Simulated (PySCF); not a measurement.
## Electronic structure of C5H4Cl4Si (SMILES ClC1=CC=C(C(Cl)(Cl)Cl)[SiH2]1) in real space

```xyz
14

Cl   -3.5990    0.6644   -0.6187
C    -1.9624    0.4123   -0.2007
C    -1.4571    0.7202    1.0039
C    -0.0479    0.4336    1.1721
C     0.5873   -0.1007    0.1159
C     2.0029   -0.4740    0.0598
Cl    2.8101    0.4166   -1.2683
Cl    2.1486   -2.2203   -0.3127
Cl    2.9102   -0.1597    1.5543
Si   -0.6170   -0.3219   -1.3335
H    -2.0230    1.1504    1.8149
H     0.4298    0.6532    2.1149
H    -0.3150    0.5450   -2.4651
H    -0.8681   -1.7196   -1.6589
```

Geometry: GFN2-xTB.

Method: PBE0/pcSseg-1, SCF density, gas phase, non-relativistic (PySCF).

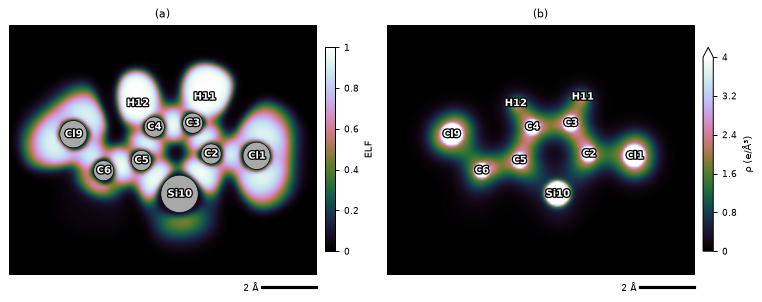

Figure 1. (a) electron localisation function; (b) total electron density on the plane of atoms C4, C5 and C6. Grey discs cover the atomic cores in the ELF map.

What do the fields say about this system?

Atoms in the plane: Cl, C, Si and H.
C–C (1.34 Å): the density is about 2.3 e/Å³ at the midpoint; the ELF peaks at about 0.95 between the atoms; a short, multiple covalent bond.
C–Cl (1.71 Å): the density is about 1.5 e/Å³ at the midpoint; the ELF peaks at about 0.90 between the atoms (localised, covalent bonding).
C–Si (1.90 Å): ρ is about 0.9 e/Å³ halfway; the ELF peaks at about 0.95 between the atoms (localised, covalent bonding).
C–H (1.08 Å): ρ at the midpoint is about 2 e/Å³; the ELF climbs to about 1 towards the hydrogen, as it does in any bond to H (a covalent bond by its length).
C–C (1.45 Å): ρ at the midpoint is about 1.9 e/Å³; the ELF peaks at about 0.95 between the atoms: localised, covalent bonding.
The ELF also peaks beside Cl1 and Cl9, away from the bonds: lone-pair regions.

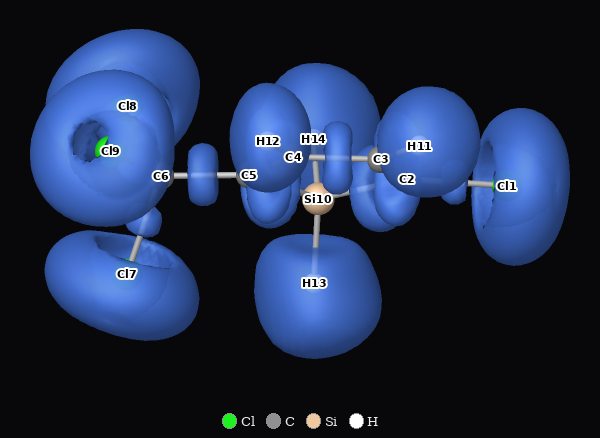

Figure 2. Isosurface of the ELF at 0.8 (blue), seen from one side. Core shells and regions of very low density are left out.

Identify the bonds, lone pairs and shells in this picture.

The ELF exceeds this value in four regions between bonded C–C atoms (shared pairs), four regions between bonded C–Cl atoms (shared pairs), two regions between bonded C–Si atoms (shared pairs), four regions around hydrogen nuclei and four rings or bowls of non-bonding electrons around Cl.

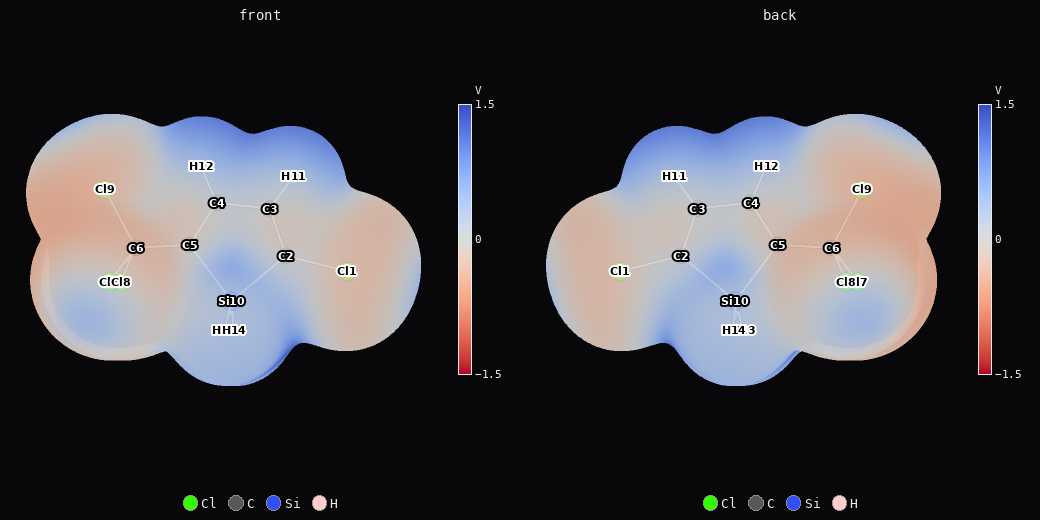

Figure 3. The electrostatic potential painted on the density surface at 0.001 e/bohr³, seen from the front and from behind; red is negative and blue positive.

Where is the surface potential most negative and most positive?

The most negative region (about −0.5 V, or −12 kcal/mol for a unit charge) lies over Cl7, Cl8 and Cl9, the most positive (about +1.2 V, or +28 kcal/mol for a unit charge) over Si10. Cl1 shows a σ-hole: about +0.4 V, or +9 kcal/mol for a unit charge at the tip opposite its bond, against about −0.2 V on its flanks. Cl7 shows a σ-hole: about +0.4 V, or +9 kcal/mol for a unit charge at the tip opposite its bond, against about −0.3 V on its flanks. Cl8 shows a σ-hole: about +0.4 V, or +9 kcal/mol for a unit charge at the tip opposite its bond, against about −0.3 V on its flanks. Cl9 shows a σ-hole: about +0.5 V, or +12 kcal/mol for a unit charge at the tip opposite its bond, against about −0.2 V on its flanks.

What dipole moment does the calculation give?

Its dipole moment is 1.31 D.

The PBE0/pcSseg-1 NMR shielding run behind this (14 atoms in its input) took 56 s (wall time) on one thread of Arm Neoverse V2, with a peak memory of 1 GiB. The host was shared with other jobs, which can slow a run.
